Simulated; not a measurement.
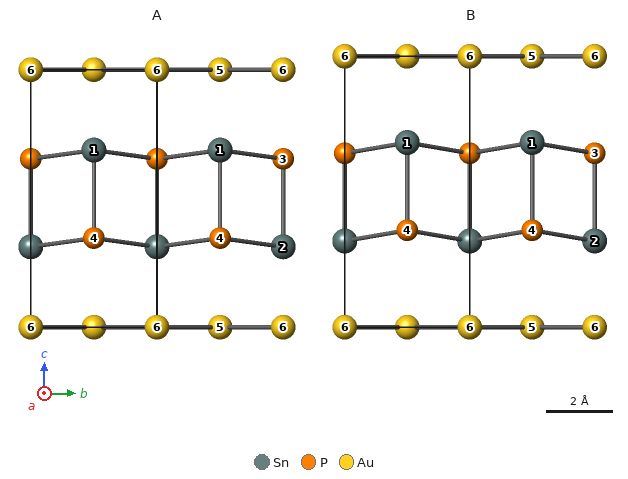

Two geometries of solid SnPAu (built on the CaClF-129 type type), drawn at one scale. One is the start of a relaxation, the other its converged end. A ball-and-stick model of the cell of the calculation, repeated 1 × 2 × 1 with one cell outlined, seen along the a axis.

Level of theory: DFT, r2SCAN+rVV10, plane waves, PAW. (plane-wave cutoff 500 eV; k-point mesh 6 × 6 × 4; occupations fermi dirac; smearing width 0.03 eV; no spin polarisation; cell and atoms relaxed; force threshold 0.01 eV/Å; at most 120 steps)

Which of the two is the end point?

Answer. Structure B is the relaxed one. Over 6 accepted moves (7 points after the start) the energy falls by 11.6 meV per atom. Largest force component: 0.18 eV/Å at the start, 0.0038 eV/Å at the end. Pressure: 1.46 GPa at the start and −0.02 GPa at the end. The SCF was repeated once at an unchanged geometry on a basis and grid sized afresh for the cell, which shifted the energy by 0.2 meV per atom at most. The largest moves relative to the cell, 0.098 Å, are those of P3 and P4. P4 goes along +c. Largest moves by element: P 0.098 Å, Sn 0.050 Å. Au stays in place. Cell: a = b 3.865 → 3.826 Å (−1.0 %), c 7.885 → 8.295 Å (+5.2 %). Volume +3.1 %. Near-neighbour distances that change, for instance: Au5–Au6 2.733 → 2.705 Å, Sn1–P3 2.746 → 2.725 Å, Sn1–P4 2.694 → 2.686 Å. Among the angles between lasting bonds that change: P3–Sn1–P3 168.8° → 166.1°, Sn1–P3–Sn1 168.8° → 166.1°. The space group stays P4/nmm (No. 129). Cost: 120 s on 2 threads of Arm Neoverse V1 (shared host), peak memory 0.84 GiB.
